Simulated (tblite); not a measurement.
C5H8NSi: geometry relaxation

System: C5H8NSi, multiplicity 2, SMILES [CH2][SiH2]n1cccc1.
Method: GFN2-xTB geometry optimisation, gas phase (tblite 0.8.0).

It belongs to a series of runs on one base structure; here: H removed from sp3 C.

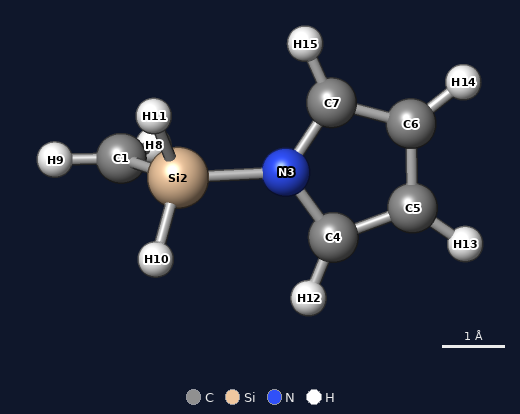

The starting structure (ball-and-stick view, seen at a tilt; atoms are numbered from 1 in the order of the input). Bond lengths as drawn: C–C 1.37 to 1.41 Å, C–H 1.08 to 1.09 Å, C–N 1.36 to 1.37 Å, C–Si 1.80 Å, H–Si 1.48 to 1.49 Å and N–Si 1.78 Å.

### Input
```
{"job": {"kind": "relax", "xc": "GFN2-xTB", "basis": "xTB"}, "charge": 0, "multiplicity": 2}
C     -2.566800     0.598900    -0.579300
Si    -1.495500    -0.775500    -0.143400
N      0.193300    -0.266800     0.082300
C      1.121700    -0.214000    -0.924700
C      2.294900     0.242300    -0.351000
C      2.040900     0.489000     1.012000
C      0.726900     0.170800     1.255400
H     -2.152300     1.598700    -0.675800
H     -3.623200     0.415100    -0.736300
H     -1.574300    -1.810100    -1.198300
H     -1.996700    -1.394700     1.121300
H      0.896900    -0.523200    -1.932400
H      3.225600     0.392300    -0.874400
H      2.755600     0.860900     1.743900
H      0.148600     0.224200     2.178900
```

The first line tells a small driver script what to run in tblite; the rest is the geometry in Å.

Run on 1 CPU thread, shared host.

Launch command:
```bash
OMP_NUM_THREADS=1 python <driver script> task.json out
```

### Log
```
step      E/eV     max force
  0    -526.72787    1.641
  1    -526.81035    0.673
  2    -526.83712    0.395
  3    -526.86565    0.405
  4    -526.87224    0.304
  5    -526.88186    0.215
  6    -526.88727    0.206
  7    -526.89272    0.238
  8    -526.89607    0.192
  9    -526.89840    0.133
 10    -526.90032    0.201
 11    -526.90254    0.185
 12    -526.90401    0.070
 13    -526.90441    0.035
 14    -526.90454    0.038
 15    -526.90473    0.054
 16    -526.90498    0.056
 17    -526.90521    0.037
 18    -526.90533    0.024
 19    -526.90540    0.025
 20    -526.90548    0.026
 21    -526.90557    0.026
 22    -526.90567    0.027
 23    -526.90576    0.029
 24    -526.90585    0.033
 25    -526.90596    0.027
 26    -526.90606    0.031
 27    -526.90616    0.028
 28    -526.90625    0.030
 29    -526.90635    0.032
 30    -526.90645    0.023
 31    -526.90653    0.023
 32    -526.90659    0.018
 33    -526.90662    0.016
 34    -526.90666    0.014
 35    -526.90669    0.020
 36    -526.90674    0.029
 37    -526.90681    0.032
 38    -526.90687    0.023
 39    -526.90693    0.017
 40    -526.90698    0.019
 41    -526.90702    0.023
 42    -526.90708    0.028
 43    -526.90716    0.030
 44    -526.90725    0.030
 45    -526.90734    0.024
 46    -526.90742    0.023
 47    -526.90747    0.016
 48    -526.90750    0.019
 49    -526.90753    0.016
 50    -526.90754    0.012
 51    -526.90756    0.010
```

### Trajectory as extended XYZ (Å, eV, eV/Å), 7 of the 52 frames kept, from step=0 to step=51
```
15
Properties=species:S:1:pos:R:3:forces:R:3 step=0 energy=-526.72787
C    -2.5668    0.5989   -0.5793   -0.4100   1.0150  -0.2560
Si   -1.4955   -0.7755   -0.1434    0.5590  -1.2510   0.5360
N     0.1933   -0.2668    0.0823   -1.5000  -0.4520  -0.4900
C     1.1217   -0.2140   -0.9247    0.6800   0.2960   1.1670
C     2.2949    0.2423   -0.3510   -0.2760  -0.1250  -0.6200
C     2.0409    0.4890    1.0120    0.1600   0.1640   0.4890
C     0.7269    0.1708    1.2554    0.5220   0.0690  -0.0970
H    -2.1523    1.5987   -0.6758   -0.5580  -0.1750  -0.0700
H    -3.6232    0.4151   -0.7363    0.3100   0.4350  -0.0230
H    -1.5743   -1.8101   -1.1983    0.2680   0.0660   0.1170
H    -1.9967   -1.3947    1.1213    0.3540   0.1150  -0.2140
H     0.8969   -0.5232   -1.9324    0.0060   0.0880   0.3080
H     3.2256    0.3923   -0.8744   -0.1030   0.0010   0.1520
H     2.7556    0.8609    1.7439   -0.2960  -0.1610  -0.3630
H     0.1486    0.2242    2.1789    0.2840  -0.0840  -0.6340
15
Properties=species:S:1:pos:R:3:forces:R:3 step=8 energy=-526.89607
C    -2.5634    0.6236   -0.5815   -0.0170  -0.0080   0.0000
Si   -1.5106   -0.8203   -0.1317    0.0070   0.0110   0.0300
N     0.1577   -0.2893    0.0789   -0.0400  -0.0010   0.0040
C     1.1204   -0.2260   -0.8907   -0.0840  -0.0360  -0.0400
C     2.2841    0.2431   -0.3571    0.0340   0.0080   0.0030
C     2.0340    0.4898    1.0107   -0.0140  -0.0100   0.0130
C     0.7302    0.1584    1.2380   -0.0480  -0.0290  -0.0010
H    -2.2203    1.6357   -0.6956    0.1240   0.0220   0.0180
H    -3.6172    0.5041   -0.7520   -0.0810  -0.0350  -0.0100
H    -1.4988   -1.8392   -1.1999    0.0740   0.0760   0.1270
H    -1.9283   -1.4166    1.1550    0.1250   0.0430  -0.1390
H     0.8969   -0.5169   -1.8992   -0.0070  -0.0200   0.0300
H     3.2144    0.3923   -0.8723   -0.0450   0.0000   0.0080
H     2.7391    0.8584    1.7313   -0.0320   0.0070  -0.0130
H     0.1574    0.2110    2.1441    0.0030  -0.0280  -0.0290
15
Properties=species:S:1:pos:R:3:forces:R:3 step=17 energy=-526.90521
C    -2.5691    0.6311   -0.5826    0.0220  -0.0220   0.0080
Si   -1.5146   -0.8096   -0.1327    0.0090  -0.0350   0.0060
N     0.1501   -0.2850    0.0769   -0.0090  -0.0190   0.0020
C     1.1106   -0.2279   -0.8919   -0.0290   0.0000  -0.0160
C     2.2755    0.2409   -0.3582   -0.0010   0.0050   0.0000
C     2.0253    0.4865    1.0092   -0.0170   0.0080   0.0030
C     0.7211    0.1551    1.2364   -0.0120   0.0030  -0.0090
H    -2.1960    1.6344   -0.6918    0.0220   0.0080   0.0020
H    -3.6246    0.5205   -0.7570   -0.0090   0.0120  -0.0040
H    -1.4584   -1.8370   -1.1829   -0.0010   0.0160   0.0170
H    -1.8847   -1.4188    1.1531    0.0060   0.0090  -0.0200
H     0.8851   -0.5306   -1.8953    0.0010   0.0030  -0.0130
H     3.2028    0.3921   -0.8757    0.0010  -0.0020   0.0010
H     2.7255    0.8607    1.7297    0.0160   0.0040   0.0130
H     0.1469    0.1954    2.1409    0.0000   0.0080   0.0080
15
Properties=species:S:1:pos:R:3:forces:R:3 step=26 energy=-526.90606
C    -2.5584    0.6282   -0.5803    0.0110  -0.0040   0.0030
Si   -1.5153   -0.8205   -0.1308   -0.0060  -0.0130  -0.0050
N     0.1458   -0.2876    0.0768   -0.0090  -0.0050  -0.0020
C     1.1041   -0.2264   -0.8936   -0.0120   0.0000  -0.0030
C     2.2674    0.2465   -0.3603    0.0150  -0.0130   0.0010
C     2.0177    0.4923    1.0069    0.0030  -0.0110   0.0080
C     0.7150    0.1568    1.2353   -0.0050  -0.0030  -0.0080
H    -2.1676    1.6254   -0.6854    0.0060   0.0100  -0.0010
H    -3.6152    0.5354   -0.7579   -0.0020   0.0060  -0.0020
H    -1.4552   -1.8427   -1.1849   -0.0080   0.0030   0.0230
H    -1.8818   -1.4239    1.1576   -0.0020  -0.0090  -0.0170
H     0.8803   -0.5277   -1.8981   -0.0060  -0.0020   0.0020
H     3.1962    0.3926   -0.8755    0.0110   0.0180  -0.0140
H     2.7204    0.8610    1.7277    0.0120   0.0250   0.0140
H     0.1421    0.1988    2.1407   -0.0060  -0.0020   0.0010
15
Properties=species:S:1:pos:R:3:forces:R:3 step=34 energy=-526.90666
C    -2.5464    0.6295   -0.5783    0.0040   0.0020   0.0010
Si   -1.5167   -0.8287   -0.1296   -0.0050  -0.0050  -0.0040
N     0.1437   -0.2921    0.0772   -0.0050  -0.0060   0.0010
C     1.1007   -0.2274   -0.8939   -0.0050  -0.0080   0.0010
C     2.2640    0.2470   -0.3609    0.0010   0.0130  -0.0060
C     2.0144    0.4932    1.0064   -0.0060   0.0090  -0.0030
C     0.7119    0.1555    1.2347   -0.0030  -0.0060  -0.0010
H    -2.1417    1.6217   -0.6805    0.0040   0.0110  -0.0010
H    -3.6038    0.5526   -0.7588   -0.0040  -0.0030   0.0000
H    -1.4599   -1.8549   -1.1792   -0.0020   0.0060   0.0060
H    -1.8849   -1.4380    1.1551   -0.0020   0.0020  -0.0040
H     0.8741   -0.5254   -1.8988    0.0050  -0.0100   0.0030
H     3.1896    0.4026   -0.8796    0.0100   0.0030  -0.0040
H     2.7140    0.8714    1.7260    0.0060   0.0040   0.0030
H     0.1366    0.2011    2.1384    0.0010  -0.0110   0.0080
15
Properties=species:S:1:pos:R:3:forces:R:3 step=42 energy=-526.90708
C    -2.5348    0.6353   -0.5769    0.0040  -0.0100   0.0020
Si   -1.5196   -0.8330   -0.1293    0.0250  -0.0120   0.0010
N     0.1440   -0.3040    0.0792    0.0000   0.0050   0.0030
C     1.0989   -0.2308   -0.8934   -0.0060  -0.0210  -0.0010
C     2.2587    0.2564   -0.3636   -0.0020  -0.0030  -0.0040
C     2.0086    0.5027    1.0036   -0.0040  -0.0100   0.0010
C     0.7097    0.1518    1.2347    0.0040  -0.0130   0.0030
H    -2.1218    1.6241   -0.6777    0.0040   0.0080  -0.0010
H    -3.5922    0.5657   -0.7587   -0.0170   0.0050  -0.0040
H    -1.4672   -1.8624   -1.1763   -0.0010   0.0150  -0.0010
H    -1.8924   -1.4464    1.1523    0.0000   0.0130   0.0000
H     0.8748   -0.5387   -1.8959    0.0040   0.0010  -0.0030
H     3.1838    0.4155   -0.8830   -0.0070   0.0100  -0.0010
H     2.7076    0.8841    1.7221   -0.0030   0.0120   0.0010
H     0.1374    0.1875    2.1408   -0.0010   0.0010   0.0040
15
Properties=species:S:1:pos:R:3:forces:R:3 step=51 energy=-526.90756
C    -2.5219    0.6392   -0.5755    0.0020  -0.0010   0.0010
Si   -1.5203   -0.8390   -0.1285    0.0080  -0.0050  -0.0010
N     0.1467   -0.3246    0.0835    0.0010  -0.0040   0.0010
C     1.0983   -0.2423   -0.8916   -0.0050  -0.0010  -0.0010
C     2.2519    0.2638   -0.3663    0.0010   0.0000  -0.0010
C     2.0020    0.5097    1.0011   -0.0020   0.0000   0.0010
C     0.7092    0.1406    1.2370    0.0000  -0.0010  -0.0030
H    -2.0975    1.6236   -0.6734    0.0040   0.0080  -0.0010
H    -3.5801    0.5836   -0.7589   -0.0090  -0.0030  -0.0010
H    -1.4752   -1.8628   -1.1806   -0.0010   0.0030   0.0020
H    -1.9020   -1.4454    1.1533    0.0000   0.0000   0.0000
H     0.8772   -0.5552   -1.8933   -0.0020   0.0010   0.0020
H     3.1721    0.4387   -0.8892   -0.0010   0.0000   0.0000
H     2.6960    0.9073    1.7157    0.0020   0.0010   0.0040
H     0.1391    0.1709    2.1448    0.0000   0.0000  -0.0030
```

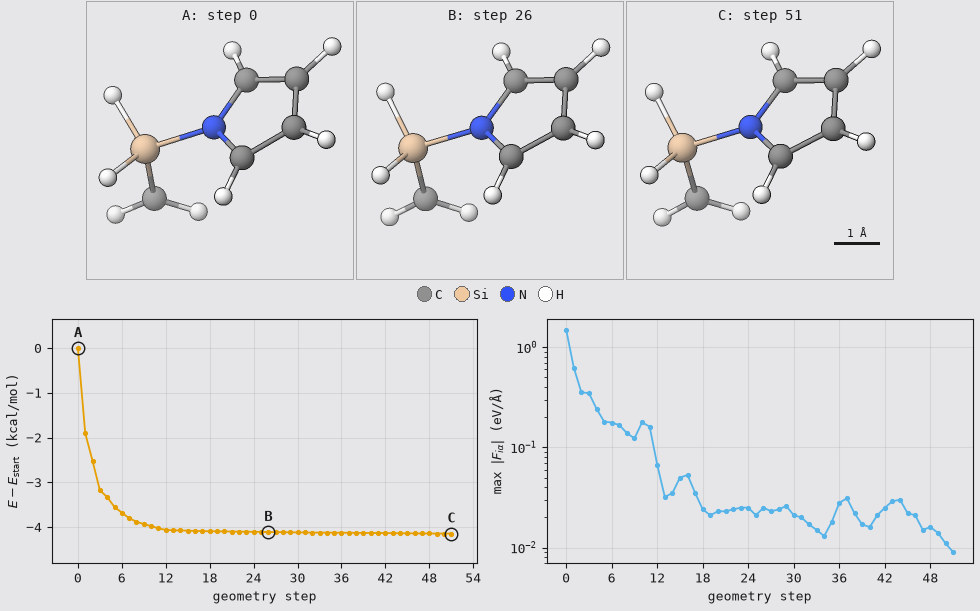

Frames of the relaxation (ball-and-stick view, seen at a tilt) above the curves, on which the letters mark them (steps are counted from 0).

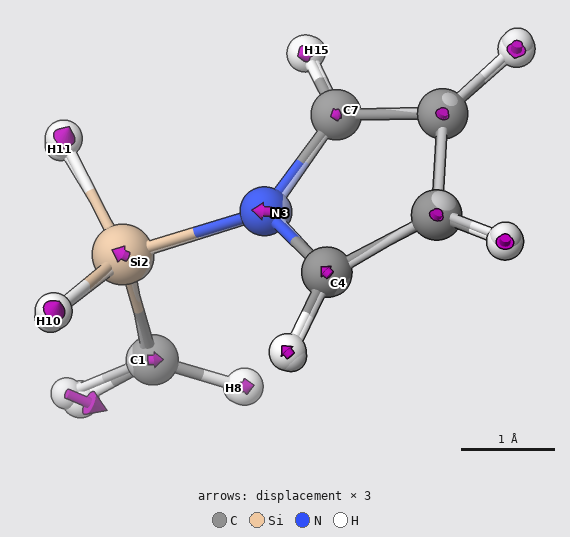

Start (faint) and end (solid) with the displacements as pink arrows, magnified 3 times (ball-and-stick view, seen at a tilt). The two geometries are laid on each other by the best rigid fit. Over 51 geometry steps the energy falls by 4.14 kcal/mol. The largest force component goes from 1.5 to 0.009 eV/Å. The atom that moves furthest after the best rigid fit is H9 (0.18 Å). Largest moves by element: H 0.18 Å, N 0.07 Å, Si 0.07 Å, C 0.06 Å. Among the contacts that change: C1–Si2 1.796 → 1.841 Å, Si2–H11 1.495 → 1.468 Å, Si2–N3 1.778 → 1.757 Å, C4–C5 1.383 → 1.365 Å. Among the angles that change: H8–C1–H9 121.0° → 114.8°, N3–Si2–H10 109.9° → 105.1°, C1–Si2–H10 109.3° → 113.7°. (Atoms are counted from 1 in the order of the input.)

### Key numbers

- outcome: converged
- total energy: −526.9076 eV
- wall time: 0.73 s
- peak memory: 0.18 GiB

Hardware used: one thread of Intel Xeon at 2.7 GHz. The machine was shared with other jobs.
